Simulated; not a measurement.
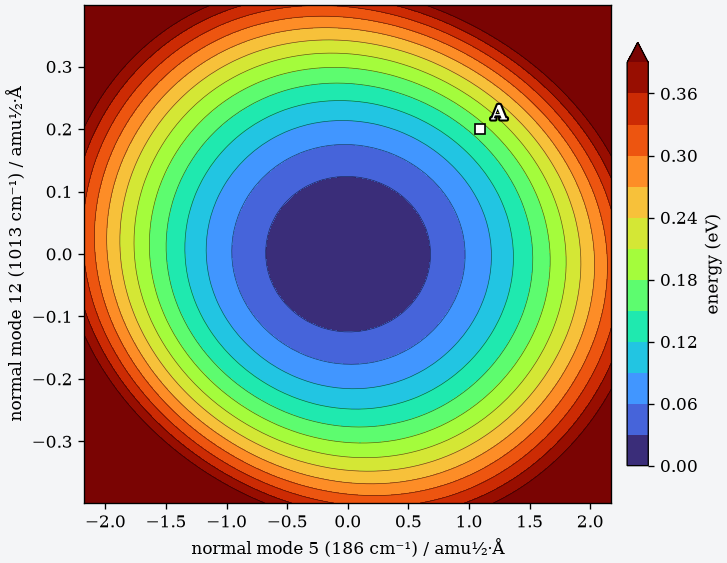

CH3F2GaSe, SMILES C[Se][Ga]([F])[F]. 
- First axis: normal mode 5 (186 cm⁻¹). Second axis: normal mode 12 (1013 cm⁻¹).
- Nothing is relaxed (straight displacements along the two mass-weighted modes).
- The grid has 9 × 9 points.
- Energies are in eV, from the relaxed molecule at the same level.
- Theory: RHF/def2-SVP.

The picture shows filled contours, one colour for all values above the top of the scale, the point A. Between grid points the surface is interpolated.

Question: Is A at rest? If not, where is it pushed?

Answer: A, at normal mode 5 (186 cm⁻¹) = 1.09 amu½·Å, normal mode 12 (1013 cm⁻¹) = 0.199 amu½·Å, is not a stationary point. The computed force is 0.16 eV for each amu½·Å towards smaller values of normal mode 5 (186 cm⁻¹) and 0.94 eV for each amu½·Å towards smaller values of normal mode 12 (1013 cm⁻¹).

Timing: the run behind this (8 atoms in its input) needed 9.6 min on one thread of Arm Neoverse V2. The host was shared with other jobs. The program was a development build.
